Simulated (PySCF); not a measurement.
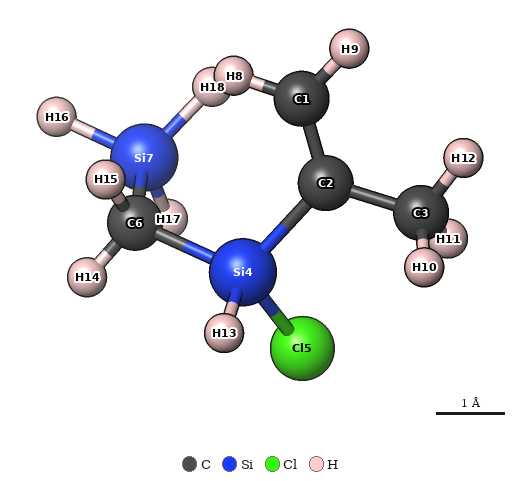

**Figure 1.** The structure (ball-and-stick view, seen at a tilt; atoms are numbered from 1 in the order of the input).

## Excited-state calculation of C$_{4}$H$_{11}$ClSi$_{2}$

System: C$_{4}$H$_{11}$ClSi$_{2}$.
Method: TDDFT KT3/MINI, vertical, IEF-PCM dimethylsulfoxide (non-equilibrium linear response), core orbitals frozen in the response (PySCF 2.14.0).

The geometry comes from this level: GFN2-xTB. It belongs to a series of runs on one base structure; here: solvent dimethylsulfoxide; KT3/MINI; 12 states.

**Input**
```
{"job": {"kind": "uv", "xc": "KT3", "basis": "MINI", "solvent": "dimethylsulfoxide", "nstates": 12, "ntriplets": 5, "tda": false}, "charge": 0, "multiplicity": 1}
C     -1.150544     1.526197    -0.513786
C     -1.336087     0.230303    -0.298591
C     -2.566927    -0.267335     0.398857
Si    -0.099023    -1.084023    -0.868287
Cl     0.087757    -2.464006     0.611395
C      1.609293    -0.358286    -1.261167
Si     2.593138     0.357873     0.206454
H     -0.274714     1.907464    -1.010798
H     -1.871104     2.266032    -0.197844
H     -3.103813    -0.966436    -0.241062
H     -2.290069    -0.802973     1.305711
H     -3.232643     0.551983     0.662307
H     -0.644963    -1.799575    -2.031441
H      2.215310    -1.136889    -1.725213
H      1.487513     0.414097    -2.019289
H      3.801786     0.997149    -0.324981
H      2.977694    -0.720087     1.116311
H      1.788638     1.354828     0.915006
```

The first line tells a small driver script what to run in PySCF; the rest is the geometry in Å.

Run on 1 CPU thread, shared host.

Launched with:
```bash
OMP_NUM_THREADS=1 python <driver script> task.json out
```

**The program's output**
```
coarse grid: 16040 points
cycle   1  E = -1201.6226826626  dE =  4.504e-02  |g| = 3.741e-01  |ddm| = 6.043e+00
cycle   2  E = -1201.6076602680  dE =  1.502e-02  |g| = 4.489e-01  |ddm| = 1.809e+00
cycle   3  E = -1201.6814218717  dE = -7.376e-02  |g| = 7.488e-02  |ddm| = 9.809e-01
cycle   4  E = -1201.6836325495  dE = -2.211e-03  |g| = 1.369e-02  |ddm| = 1.852e-01
cycle   5  E = -1201.6836774769  dE = -4.493e-05  |g| = 7.670e-03  |ddm| = 3.334e-02
cycle   6  E = -1201.6836981180  dE = -2.064e-05  |g| = 1.244e-03  |ddm| = 1.384e-02
cycle   7  E = -1201.6836987329  dE = -6.149e-07  |g| = 1.737e-04  |ddm| = 2.807e-03
final grid: 139528 points
cycle   8  E = -1201.6699175573  dE = -3.686e-05  |g| = 4.768e-03  |ddm| = 3.554e-02
cycle   9  E = -1201.6699168593  dE =  6.979e-07  |g| = 5.049e-03  |ddm| = 2.088e-02
cycle  10  E = -1201.6699263679  dE = -9.509e-06  |g| = 7.914e-04  |ddm| = 1.125e-02
cycle  11  E = -1201.6699265957  dE = -2.278e-07  |g| = 1.081e-04  |ddm| = 1.733e-03
cycle  12  E = -1201.6699266004  dE = -4.679e-09  |g| = 2.678e-05  |ddm| = 2.797e-04
cycle  13  E = -1201.6699266006  dE = -1.855e-10  |g| = 1.461e-05  |ddm| = 6.492e-05
```

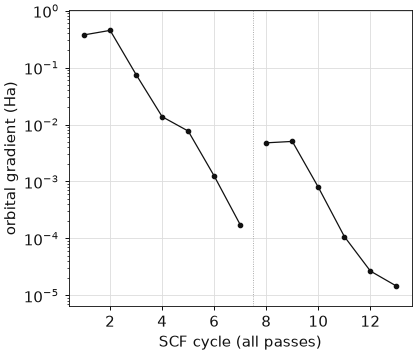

**Figure 2.** Convergence of the self-consistent field: orbital gradient against the SCF cycle. The dotted line marks the change from a coarse to the final integration grid. The first 7 cycles use a coarse grid, the final grid takes over at cycle 8, and the field converges after 13 cycles in all.

```
converged SCF energy = -1201.6699266006

Static polarisability (au): isotropic 88.729, principal 71.035 88.060 107.091

Singlet excitations
state   eV       nm        f      main configurations
  1   5.8322    212.6   0.00142   H->L 0.84, H-2->L 0.14
  2   5.8907    210.5   0.00481   H-1->L 0.85, H-2->L 0.14
  3   7.2346    171.4   0.16485   H-2->L 0.39, H-2->L+1 0.20, H->L+1 0.10
  4   7.3741    168.1   0.00035   H-3->L 0.78, H-4->L 0.20
  5   7.4514    166.4   0.00760   H-4->L 0.69, H-3->L 0.15
  6   7.5730    163.7   0.01684   H-5->L 0.91
  7   7.7704    159.6   0.00286   H-6->L 0.62, H->L+1 0.30
  8   7.8432    158.1   0.01199   H->L+1 0.48, H-6->L 0.27, H-2->L+1 0.18
  9   7.8519    157.9   0.00487   H-1->L+1 0.85, H-2->L+1 0.10
 10   8.1765    151.6   0.09655   H-7->L 0.69, H-2->L+1 0.14
 11   8.3438    148.6   0.02773   H-2->L+2 0.34, H-1->L+2 0.19, H-7->L 0.16
 12   8.3679    148.2   0.01918   H->L+2 0.61, H-1->L+2 0.34

Triplet excitations (Tamm-Dancoff, eV): 4.5598 5.6506 5.7375 7.1307 7.2829
```

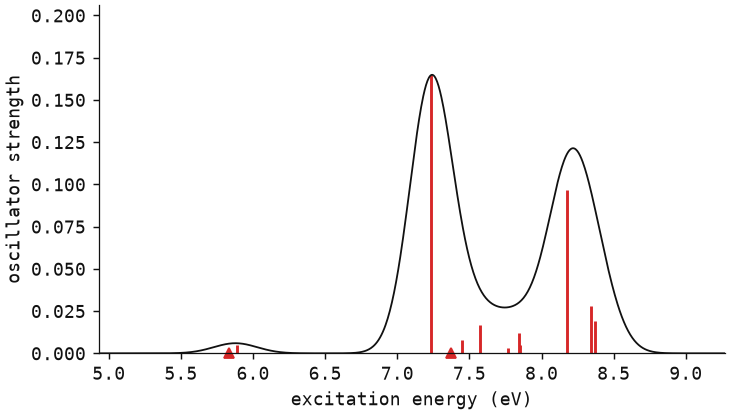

**Figure 3.** Computed excitations as sticks (degenerate states added up, dark ones marked on the axis), with a Gaussian envelope of 0.35 eV full width at half maximum, scaled to the tallest. Of the 12 states the lowest lies at 5.83 eV (f = 0.001); the strongest line is at 7.23 eV, or 171 nm (f = 0.165).

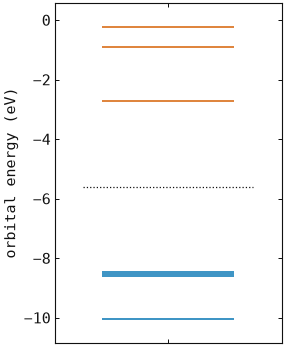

**Figure 4.** Orbital energies near the frontier; the dotted line parts filled from empty levels, and levels within 0.02 eV of each other stand side by side. Highest filled −8.48 eV, lowest empty −2.73 eV, 5.75 eV apart.

**Summary**

- outcome: converged
- total energy: −1201.669927 hartree
- HOMO: −8.48 eV
- LUMO: −2.73 eV
- dipole moment: 2.26 D
- mean polarisability: 88.73 a.u.
- lowest singlet excitation: 5.83 eV
- wall time: 11 s
- peak memory: 0.58 GiB

**Remarks**

Settings noted for this run: solvent dimethylsulfoxide; KT3/MINI; 12 states.

Hardware: one thread of Arm Neoverse V1. The machine was shared with other jobs.
